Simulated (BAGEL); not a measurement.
# CHClF2 (difluorochloromethane), step by step

Wanted: a single-point energy (HF/cc-pVDZ), then energy and gradient (CASSCF(2,2)/cc-pVDZ) of CHClF2 (difluorochloromethane). 

The calculation is run with BAGEL 1.2.2.

## (1) The system as given

CHClF2 has 5 atoms, charge 0, and is taken as a singlet. SMILES: `FC(F)Cl`. Geometry: relaxed at PBE0-D4/def2-TZVP.

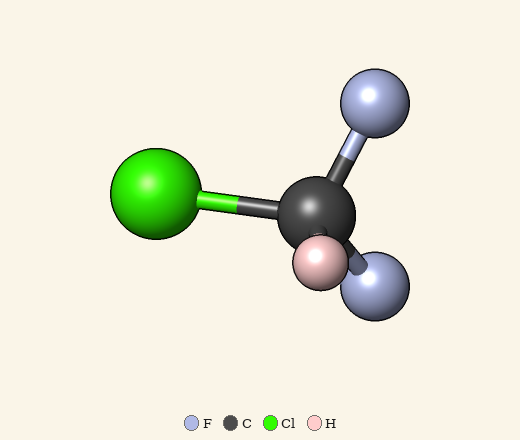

The structure, seen from a chosen angle (fluorine light blue, carbon dark grey, chlorine green, hydrogen pink).

## (2) A single-point energy at HF/cc-pVDZ (density fitting with AutoAux, Cartesian functions) (run 1)

input.json reads:

```json
{ "bagel": [

{
  "title": "molecule",
  "basis": "cc-pvdz.json",
  "df_basis": "cc-pvdz-autoaux.json",
  "angstrom": true,
  "cartesian": true,
  "geometry": [
    { "atom": "F", "xyz": [    0.038900,   -0.568100,    1.222300 ] },
    { "atom": "C", "xyz": [    0.109400,    0.023600,    0.028300 ] },
    { "atom": "F", "xyz": [    0.844200,   -0.745900,   -0.776900 ] },
    { "atom": "Cl", "xyz": [   -1.511000,    0.208900,   -0.640800 ] },
    { "atom": "H", "xyz": [    0.568600,    1.007800,    0.125800 ] }
  ]
},
{
  "title": "hf"
},
{
  "title": "print",
  "file": "orbitals.molden",
  "orbitals": true
}

]}
```

The basis set cc-pVDZ is read from a file made from the Basis Set Exchange's data (not shown).

Launch:

```sh
$ BAGEL_NUM_THREADS=1 BAGEL input.json > input.out
```

Output:

```text
* using 1 threads per process

  ===============================================================
  ===============================================================

  Cartesian basis functions are used
  *** Geometry ***

  { "atom" : "F", "xyz" : [      0.073510,     -1.073553,      2.309812 ] },
  { "atom" : "C", "xyz" : [      0.206736,      0.044598,      0.053479 ] },
  { "atom" : "F", "xyz" : [      1.595307,     -1.409547,     -1.468128 ] },
  { "atom" : "Cl", "xyz" : [     -2.855376,      0.394764,     -1.210937 ] },
  { "atom" : "H", "xyz" : [      1.074498,      1.904466,      0.237728 ] },

  Number of auxiliary basis functions:      579

  Since a DF basis is specified, we compute 2- and 3-index integrals:
    o Being stored without compression. Storage requirement is 0.022 GB

  Number of basis functions:       69
  Number of electrons      :       42

    * METHOD: MOLECULE                             0.21

  *** RHF ***

  === Nuclear Repulsion ===
   168.4067449608

      * DIIS with orbital gradients will be used.

  === RHF iteration (cc-pvdz.json) ===
      0       -672.80062379          0.12139159           0.07
      1       -675.01627375          0.17829255           0.06
      2       -696.33628043          0.02490853           0.07
      3       -696.79081050          0.00746915           0.06
      4       -696.83016285          0.00217569           0.06
      5       -696.83362149          0.00045746           0.07
      6       -696.83377744          0.00009490           0.06
      7       -696.83378440          0.00002626           0.07
      8       -696.83378514          0.00000619           0.07
      9       -696.83378519          0.00000268           0.07
     10       -696.83378520          0.00000074           0.06
     11       -696.83378520          0.00000015           0.06
     12       -696.83378520          0.00000004           0.07
     13       -696.83378520          0.00000002           0.07
     14       -696.83378520          0.00000001           0.07
    * SCF iteration converged.

    * Permanent dipole moment:
           (   -0.237829,    -0.625380,    -0.039931) a.u.

    * METHOD: HF                                   0.99

    * METHOD: PRINT                                0.01

  ===============================================================
```

Run time: 1.4 s. Hardware: 1 thread of Arm Neoverse V2, shared host.

## (3) Energy and forces at CASSCF(2,2)/cc-pVDZ (density fitting with AutoAux, Cartesian functions, 2 states averaged) (run 2)

calc.json reads:

```json
{ "bagel": [

{
  "title": "molecule",
  "basis": "cc-pvdz.json",
  "df_basis": "cc-pvdz-autoaux.json",
  "angstrom": true,
  "cartesian": true,
  "geometry": [
    { "atom": "F", "xyz": [       0.038900,      -0.568100,       1.222300 ] },
    { "atom": "C", "xyz": [       0.109400,       0.023600,       0.028300 ] },
    { "atom": "F", "xyz": [       0.844200,      -0.745900,      -0.776900 ] },
    { "atom": "Cl", "xyz": [      -1.511000,       0.208900,      -0.640800 ] },
    { "atom": "H", "xyz": [       0.568600,       1.007800,       0.125800 ] }
  ]
},

{
  "title": "hf"
},

{
  "title": "force",
  "target": 0,
  "method": [
    {
      "title": "casscf",
      "nstate": 2,
      "nact": 2,
      "nclosed": 20,
      "active": [11, 23],
      "maxiter": 200,
      "fci_algorithm": "hz",
      "natocc": true
    }
  ]
}

]}
```

The basis set cc-pVDZ is read from a file made from the Basis Set Exchange's data (not shown).

Launch:

```sh
$ BAGEL_NUM_THREADS=1 BAGEL calc.json > calc.out
```

Output:

```text
* using 1 threads per process

  ===============================================================
  ===============================================================

  Cartesian basis functions are used
  *** Geometry ***

  { "atom" : "F", "xyz" : [      0.073510,     -1.073553,      2.309812 ] },
  { "atom" : "C", "xyz" : [      0.206736,      0.044598,      0.053479 ] },
  { "atom" : "F", "xyz" : [      1.595307,     -1.409547,     -1.468128 ] },
  { "atom" : "Cl", "xyz" : [     -2.855376,      0.394764,     -1.210937 ] },
  { "atom" : "H", "xyz" : [      1.074498,      1.904466,      0.237728 ] },

  Number of auxiliary basis functions:      579

  Since a DF basis is specified, we compute 2- and 3-index integrals:
    o Being stored without compression. Storage requirement is 0.022 GB

  Number of basis functions:       69
  Number of electrons      :       42

    * METHOD: MOLECULE                             0.21

  *** RHF ***

  === Nuclear Repulsion ===
   168.4067449608

      * DIIS with orbital gradients will be used.

  === RHF iteration (cc-pvdz.json) ===
      0       -672.80062379          0.12139159           0.07
      1       -675.01627375          0.17829255           0.06
      2       -696.33628043          0.02490853           0.06
      3       -696.79081050          0.00746915           0.07
      4       -696.83016285          0.00217569           0.07
      5       -696.83362149          0.00045746           0.07
      6       -696.83377744          0.00009490           0.06
      7       -696.83378440          0.00002626           0.06
      8       -696.83378514          0.00000619           0.07
      9       -696.83378519          0.00000268           0.06
     10       -696.83378520          0.00000074           0.06
     11       -696.83378520          0.00000015           0.06
     12       -696.83378520          0.00000004           0.07
     13       -696.83378520          0.00000002           0.06
     14       -696.83378520          0.00000001           0.06
    * SCF iteration converged.

    * Permanent dipole moment:
           (   -0.237829,    -0.625380,    -0.039931) a.u.

    * METHOD: HF                                   0.99

  The gradients will be computed analytically.
  ---------------------------
      CASSCF calculation
  ---------------------------

    ==== Active orbitals : =====
         Orbital 11
         Orbital 23
    ============================

    * nstate   :      2
    * nclosed  :     20
    * nact     :      2
    * nvirt    :     47
  === CASSCF iteration (cc-pvdz.json) ===

    * Using the second-order algorithm

      0  0      -696.83419416     7.77e-03      0.03
      0  1      -695.73143660     0.00e+00      0.03

      1  0      -696.82802640     7.21e-03      0.36
      1  1      -695.79341043     0.00e+00      0.36

      2  0      -696.83277858     2.33e-04      0.35
      2  1      -695.79799566     0.00e+00      0.35

      3  0      -696.83290811     4.17e-06      0.33
      3  1      -695.79790279     0.00e+00      0.33

      4  0      -696.83290892     1.02e-07      0.32
      4  1      -695.79790198     0.00e+00      0.32

      5  0      -696.83290898     1.70e-09      0.31
      5  1      -695.79790192     0.00e+00      0.31

    * Second-order optimization converged. *

     guess   0:   closed 1.                   open ..
     guess   1:   closed ..                   open 11

  === FCI iteration ===

      0  0      -696.83182328     2.35e-02      0.00
      0  1      -695.79789973     7.43e-04      0.00

      1  0 *    -696.83290898     4.52e-14      0.00
      1  1 *    -695.79790192     4.94e-14      0.00

     * ci vector, state   0, <S^2> = 0.0000
       2.     0.9977013042

     * ci vector, state   1, <S^2> = 0.0000
       ab     0.7056696268
       ba     0.7056696268
       2.    -0.0637070562
    * Permanent dipole moment: Unrelaxed
           (   -0.262075,    -0.635540,    -0.048790) a.u.

  === CASSCF Z-vector iteration ===

         0      0.0004986285     0.0066674320      0.11
         1      0.0004205475     0.0058053756      0.12
         2      0.0002425622     0.0070250376      0.12
         3      0.0002862676     0.0028440338      0.12
         4      0.0001974744     0.0020913374      0.11
         5      0.0000713853     0.0006459171      0.11
         6      0.0000495492     0.0004015917      0.11
         7      0.0000468210     0.0002309003      0.11
         8      0.0000466681     0.0002404681      0.11
         9      0.0000372276     0.0002743517      0.11
        10      0.0000163377     0.0000444885      0.11
        11      0.0000084173     0.0000203088      0.11
        12      0.0000054489     0.0000191832      0.11
        13      0.0000030006     0.0000202852      0.11
        14      0.0000013421     0.0000066229      0.11
        15      0.0000007242     0.0000079195      0.11
        16      0.0000003928     0.0000013434      0.11
        17      0.0000002022     0.0000003467      0.11
        18      0.0000001226     0.0000002861      0.12
        19      0.0000000449     0.0000000695      0.12
        20      0.0000000192     0.0000000157      0.11
        21      0.0000000048     0.0000000057      0.11
        22      0.0000000021     0.0000000007      0.12
    * Permanent dipole moment: Relaxed
           (   -0.224561,    -0.633209,    -0.033891) a.u.

  * Nuclear energy gradient

    o Atom   0
        x         -0.0018503616
        y         -0.0051816810
        z          0.0120102509
    o Atom   1
        x         -0.0056430065
        y          0.0045996802
        z         -0.0027617332
    o Atom   2
        x          0.0065801928
        y         -0.0070138827
        z         -0.0089542135
    o Atom   3
        x         -0.0009865113
        y          0.0004718499
        z         -0.0004323050
    o Atom   4
        x          0.0018996865
        y          0.0071240336
        z          0.0001380008
  * Gradient computed with                              3.98

    * METHOD: FORCE                                5.81

  ===============================================================
```

Run time: 7.2 s. Hardware: 1 thread of Arm Neoverse V2, shared host.

## (4) Summary of results

| quantity | value |
| --- | --- |
| run 1, HF/cc-pVDZ: total energy | -696.83379 Eh |
| run 1, HF/cc-pVDZ: dipole moment | 1.70 D |
| run 1, HF/cc-pVDZ: HOMO energy | -13.08 eV |
| run 1, HF/cc-pVDZ: LUMO energy | 4.63 eV |
| run 1, HF/cc-pVDZ: HOMO–LUMO gap | 17.72 eV |
| run 2, CASSCF(2,2)/cc-pVDZ: energy of the lowest of 2 roots | -696.83291 Eh |
| run 2, CASSCF(2,2)/cc-pVDZ: dipole moment (lowest root) | 1.71 D |
| run 2, CASSCF(2,2)/cc-pVDZ: largest force on an atom | 0.679 eV/Å |
| run 2, CASSCF(2,2)/cc-pVDZ: lowest excitation energy within this active space | 28.16 eV |

**Reading.** The largest force (run 2, CASSCF(2,2)/cc-pVDZ) is 0.68 eV/Å: the shape isn't a stationary point for this species at this level.
